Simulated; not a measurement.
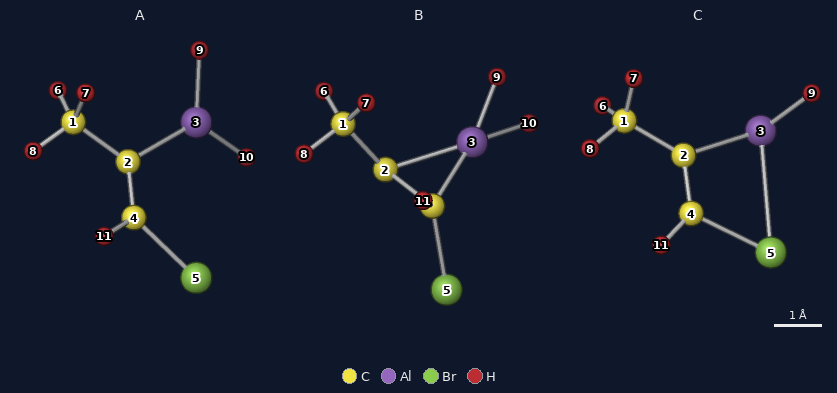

3 geometries from one relaxation of C3H6AlBr, in shuffled order. Style: ball-and-stick. Shown at a tilt.

The run was meant to prepare an end point of a later path (hydrogen shift) calculation, from a guessed geometry; whether the relaxed structure still is that end point isn't judged here.

Computed with RKS B3LYP-D4/def2-SVP. Set-up: no spin polarisation; force threshold 0.02 eV/Å; at most 50 steps.

Order the frames from highest to lowest energy.

Answer. B, A, C. They are steps 0, 9, 27, at +5.475 eV, +0.287 eV relative to the last. H11 moves most after the best rigid fit: 1.39 Å. By element the largest moves are H 1.39 Å, Br 1.30 Å, C 0.74 Å, Al 0.43 Å. Among the contacts that change: Al3–C4 1.898 → 2.701 Å, Al3–Br5 3.250 → 2.792 Å, C2–C4 1.545 → 1.331 Å, Al3–H10 1.634 → 1.585 Å. Bonds break, among them: Al3–C4 (1.90 → 2.70 Å). Bond angles that change, for instance: H9–Al3–H10 52.2° → 121.5°, Al3–C2–C4 64.1° → 107.1°, C2–Al3–H10 146.1° → 118.6°. After 24 accepted moves (27 points after the start) the energy has fallen by 5.475 eV. Largest force component: 3 eV/Å at the start, 0.0021 eV/Å at the end. The line search rejected the trial steps at points 12, 22, 24 of the run, counted from 0. Cost: 62 s on 2 threads of Intel(R) Xeon(R) 6975P-C (Granite Rapids) (shared host), peak memory 0.34 GiB.
